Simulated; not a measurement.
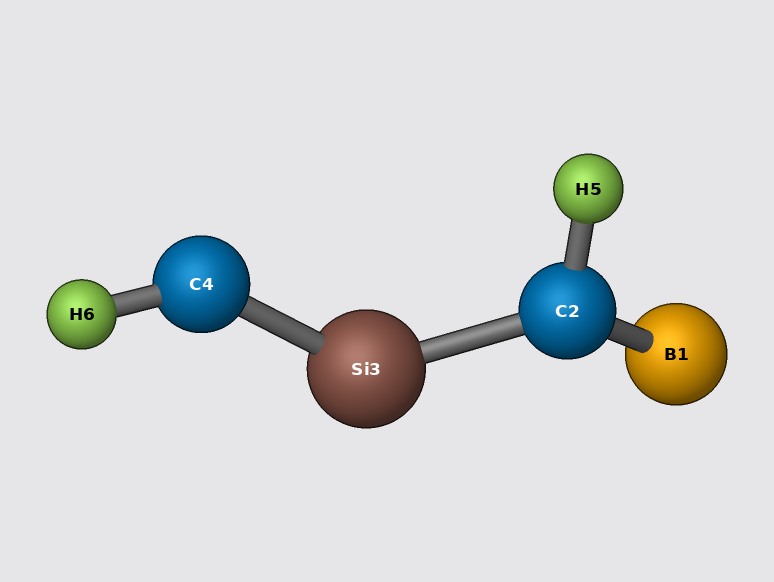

The questions are on Mulliken charges. Charge +1, singlet. The geometry was computed by an optimisation with PBE-D4/def2-SVP. No frequency run is at hand to confirm it as a minimum. Level of theory: RKS PBE-D4/def2-SVP.

Q: Which atom carries the highest charge (most positive or least negative)?

A: Si3 (0.55 e).

Q: And the lowest?

A: C2 (−0.21 e).

Give the Mulliken charges atom by atom.

```
atom  value (e)
  B1       0.30
  C2      −0.21
 Si3       0.55
  C4      −0.04
  H5       0.21
  H6       0.19
```

Mulliken values depend strongly on the basis set and can even reverse the polarity of a bond.

The run behind this (6 atoms in its input) took 25 s of wall time on 2 threads of Arm Neoverse V1. The host was shared, and the program was a development build.
